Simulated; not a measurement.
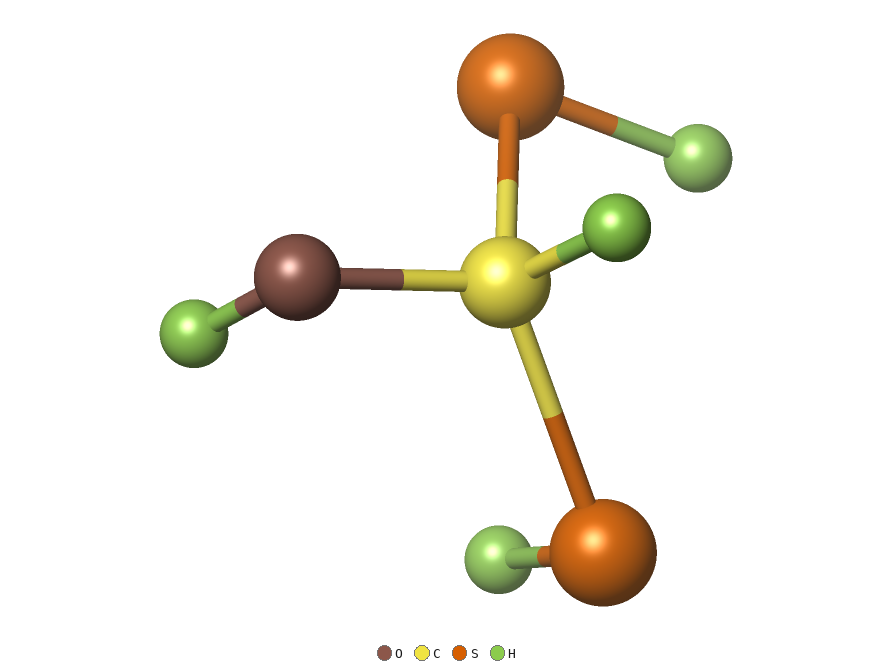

The structure as it stands in the input.

The calculation was set up as follows.

```yaml
crystal:
  periodic: [false, false, false]
  atoms:
    - {symbol: O, position_ang: [-0.507371, 1.273920, -0.838942]}
    - {symbol: C, position_ang: [0.177087, 0.515278, 0.095065]}
    - {symbol: S, position_ang: [1.257300, -0.656113, -0.805836]}
    - {symbol: S, position_ang: [-0.863114, -0.300604, 1.342323]}
    - {symbol: H, position_ang: [-1.109374, 0.698494, -1.323933]}
    - {symbol: H, position_ang: [0.791674, 1.215364, 0.661268]}
    - {symbol: H, position_ang: [1.536675, -1.449160, 0.239371]}
    - {symbol: H, position_ang: [-1.190577, -1.354379, 0.574985]}
basis:
  gaussian: {orbitals: "6-31G*"}
hamiltonian: {xc: {name: r2SCAN}}
md: {timestep: 0.5 fs, n_steps: 20, ensemble: nve, temperature: 700, initial_velocities: maxwell_boltzmann, seed: 466}
```

It was started with:

```sh
dft run in.yaml --threads 2 --pin off --events-out ev --progress --plain --max-ram 4352MiB
```

What the program printed (its end):

```
mean field -24814.73167520 eV, -911.9245690343 hartree, gradient 1.1e-5 eV, S^2 0.000000; 1 other end points of the search recorded, 0 dependent functions left out
the calculation of the forces begins
reference -24814.73168255 eV, -911.9245693043 hartree; 25, 25 occupied and 51, 51 virtual orbitals, 906 factors
md step    20: t =    10.00 fs  T =   255.4 K  F+E_penalty+E_count = -24814.73167520 eV  E_kin = 0.198095 eV  conserved = -24814.53358004 eV  (29 SCF iters)
Total energy: -24814.73168255 eV, -911.9245693043 hartree
Atom 0 at    -0.483936     1.271603    -0.837918 Å, force     0.705090     1.336350     0.233002 eV/Å
Atom 1 at     0.252371     0.519558     0.044192 Å, force    -1.740500     0.297364     1.109579 eV/Å
Atom 2 at     1.217247    -0.638935    -0.795155 Å, force     1.854973    -2.241995    -0.756215 eV/Å
Atom 3 at    -0.882079    -0.319197     1.346102 Å, force     0.393533     1.875694     0.989028 eV/Å
Atom 4 at    -0.986630     0.689303    -1.386684 Å, force    -0.905662    -0.912550    -0.778391 eV/Å
Atom 5 at     0.925784     1.200495     0.529918 Å, force    -0.124276     0.529545     0.891782 eV/Å
Atom 6 at     1.710564    -1.257148     0.341268 Å, force    -0.250711     0.290379    -0.783383 eV/Å
Atom 7 at    -1.013262    -1.491555     0.797219 Å, force     0.067553    -1.174786    -0.905401 eV/Å
Dipole moment:     0.099859    -0.280233    -0.107144 e Å
```

The calculation finished and met its thresholds.

Timing: the calculation behind this (8 atoms in its input) took 45 s of wall time on 2 threads of Arm Neoverse V2. The host was shared, and the program was a development build.
